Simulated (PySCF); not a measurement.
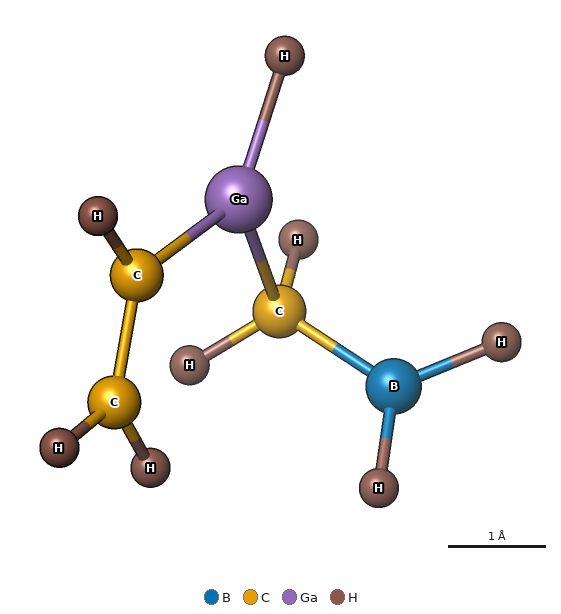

**Figure 1.** The structure as given in the input (ball-and-stick view, seen at a tilt). Sticks mark near contacts.

# C3H8BGa: core-level calculation

System: C3H8BGa, SMILES B[CH2][GaH][CH]=C.
Method: delta-SCF UKS B3LYP, pcX-2 on the ionised atom, pcseg-1 elsewhere, spin-free X2C (PySCF 2.14.0).

Figures and captions count atoms from 1; the log counts them from 0 in places.

## Input
```
{"job": {"kind": "xps", "xc": "B3LYP"}, "charge": 0, "multiplicity": 1}
B     -1.715027    -0.535431    -0.955160
C     -1.092915    -1.158739     0.280897
Ga    -0.242650     0.460786     1.127266
C      1.492030     1.022117     0.442744
C      1.987441     0.506846    -0.692791
H     -1.099013    -0.467677    -1.998564
H     -2.805933    -0.005380    -0.904105
H     -1.778409    -1.498241     1.071562
H     -0.245727    -1.844103     0.123489
H     -0.977017     1.145423     2.332710
H      2.084207     1.789653     0.957880
H      2.949458     0.826276    -1.113700
H      1.449850    -0.258272    -1.266481
```

The first line tells a small driver script what to run in PySCF; the rest is the geometry in Å.

Command:
```bash
OMP_NUM_THREADS=1 python <driver script> task.json out
```

## What the program printed
```
ground state, core basis on atom 0 (B), 154 functions
  cycle   1  E = -2083.74286260  |g| = 4.79e-01
  cycle   2  E = -2083.70068224  |g| = 6.07e-01
  cycle   3  E = -2083.80882639  |g| = 3.82e-02
  cycle   4  E = -2083.80923824  |g| = 1.93e-02
  cycle   5  E = -2083.80933891  |g| = 6.32e-03
  cycle   6  E = -2083.80934858  |g| = 2.22e-03
  cycle   7  E = -2083.80935153  |g| = 5.16e-04
  cycle   8  E = -2083.80934968  |g| = 1.39e-04
  E(ground) = -2083.81272205 Eh
hole in B 1s of atom 0
  cycle   1  E = -2076.20151438  |g| = 1.16e+00
  cycle   2  E = -2074.36889109  |g| = 1.82e+00
[... 46 cycles left out ...]
  cycle   2  E = -2070.84817069  |g| = 2.07e+00
  cycle   3  E = -2072.85231862  |g| = 6.58e-01
  cycle   4  E = -2073.06631376  |g| = 3.59e-01
  cycle   5  E = -2073.12217956  |g| = 1.32e-01
  cycle   6  E = -2073.13020872  |g| = 2.51e-02
  cycle   7  E = -2073.13056504  |g| = 9.61e-03
  cycle   8  E = -2073.13063059  |g| = 3.13e-03
  cycle   9  E = -2073.13064765  |g| = 1.54e-03
  cycle  10  E = -2073.13065455  |g| = 7.22e-04
  cycle  11  E = -2073.13065861  |g| = 2.21e-04
  E(ion) = -2073.13432309 Eh   <S^2> = 0.7749   hole on atom = 1.000   binding energy = 290.769 eV
```

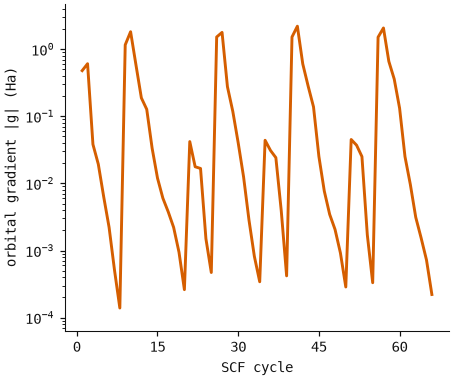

**Figure 2.** Convergence of the self-consistent field: orbital gradient |g| against the SCF cycle. All cycles printed in the log are drawn one after another.

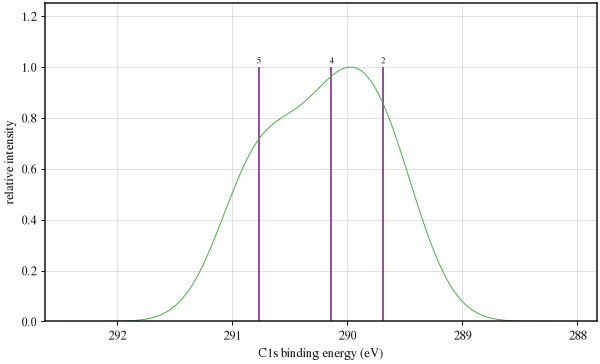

**Figure 3.** C1s binding energies by ΔSCF of the atoms computed, labelled by atom number, with a Gaussian envelope of 0.8 eV full width. They run from 289.69 eV (atom 2) to 290.77 eV (atom 5).

## Key numbers

```tsv
quantity	value
outcome	converged
hardware	1 CPU thread, shared host
wall time	30 s
peak memory	0.62 GiB
```

Hardware: one thread of Arm Neoverse V2. The machine was shared with other jobs.
